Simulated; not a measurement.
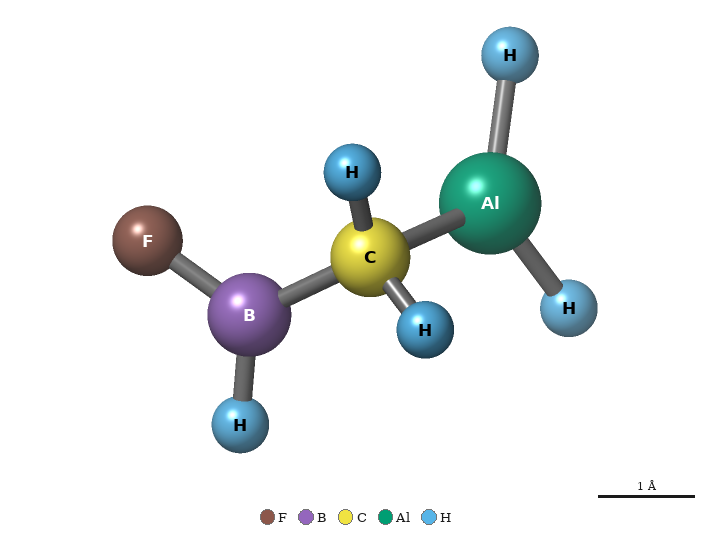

A ball-and-stick model of a molecule.

The computed structure is the end point of a PBE0-D4/def2-TZVP optimisation. No frequency run is at hand to confirm it as a minimum.

Description:

It has 9 atoms: 1 carbon, 5 hydrogen, 1 aluminium, 1 boron and 1 fluorine (CH5AlBF). As SMILES it reads `FB[CH2][AlH2]`. Among its groups: B–H bond. The point group is C1. Coordination: 1 B trigonal planar; 1 C tetrahedral; 1 Al trigonal planar.

The parts below concern this one geometry. Atoms keep their numbers from picture to picture.

**Electronic properties**

No frequency run is at hand to confirm it as a minimum. Level of theory: RKS PBE0-D4/def2-TZVPP.

Question: Estimate the LUMO energy (Kohn–Sham orbital).

Answer: −1.76 eV.

Question: What is the dispersion correction?

Answer: −11.4 kJ/mol.

Question: Give the HOMO energy (Kohn–Sham orbital) at this level.

Answer: −8.33 eV.

**Charges**

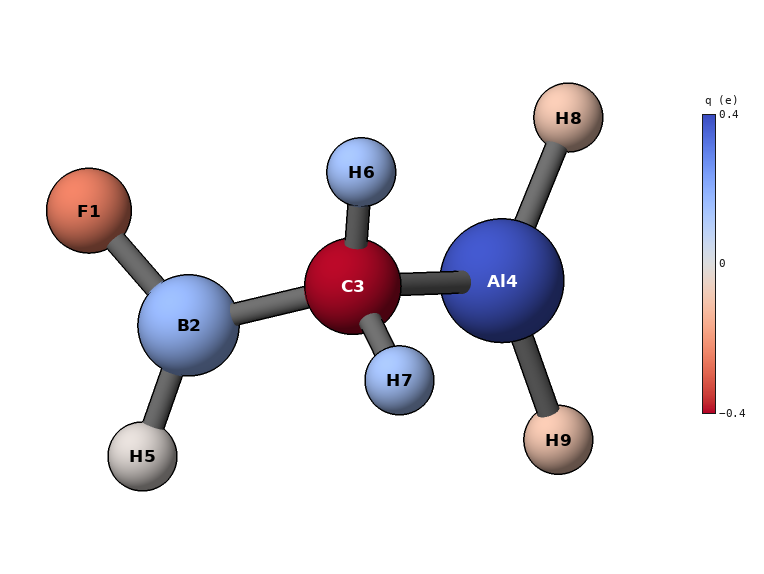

Atoms are coloured by their Mulliken charges. No frequency run is at hand to confirm it as a minimum. Method: RKS PBE0-D4/def2-TZVP.

List the Mulliken charges.

```csv
atom,value (e)
F1,−0.25
B2,0.17
C3,−0.39
Al4,0.38
H5,−0.01
H6,0.15
H7,0.14
H8,−0.09
H9,−0.09
```

**Dipole moment**

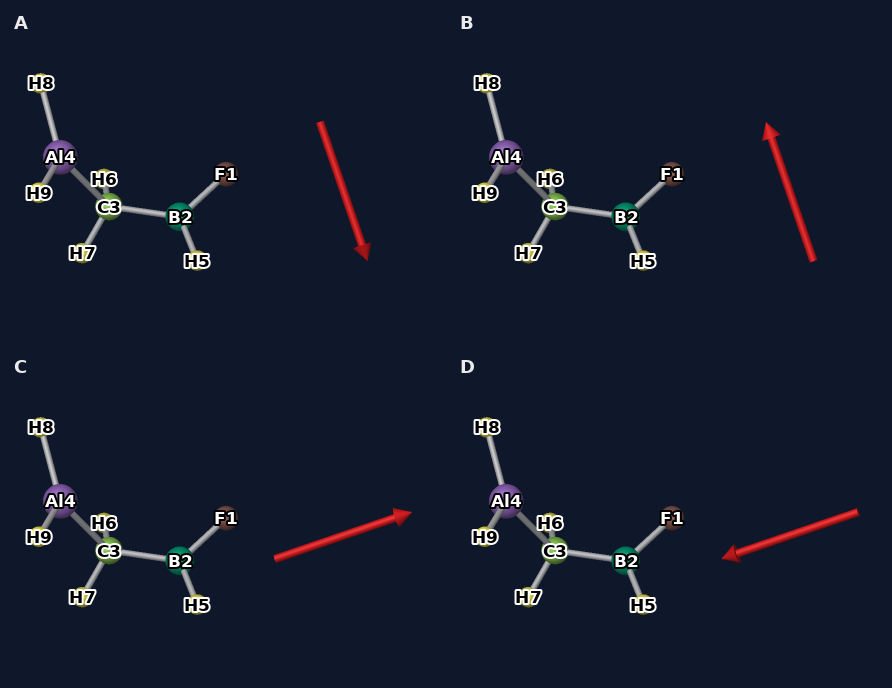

The same molecule four times, each with an arrow. No frequency run is at hand to confirm it as a minimum. Method: RKS PBE0-D4/def2-TZVP.

Question: Which arrow points along the dipole moment, from the negative to the positive end?

Answer: D. The dipole moment is 1.65 D; it points from the side of F1 to the side of H7, H9 (the outermost atoms at the two ends).

Mulliken values depend strongly on the basis set and can even reverse the polarity of a bond.

Wall time of the runs with 9 atoms in the input: PBE0-D4/def2-TZVPP, 2.3 s; PBE0-D4/def2-TZVP relaxation, 58 s. They ran on 2 threads of Arm Neoverse V2. Launch command: `dft run in.yaml --threads 2 --pin off --events-out ev --progress --plain --max-ram 4352MiB`. Each time covers all that its run computed. The hosts were shared with other jobs. The program was a development build.
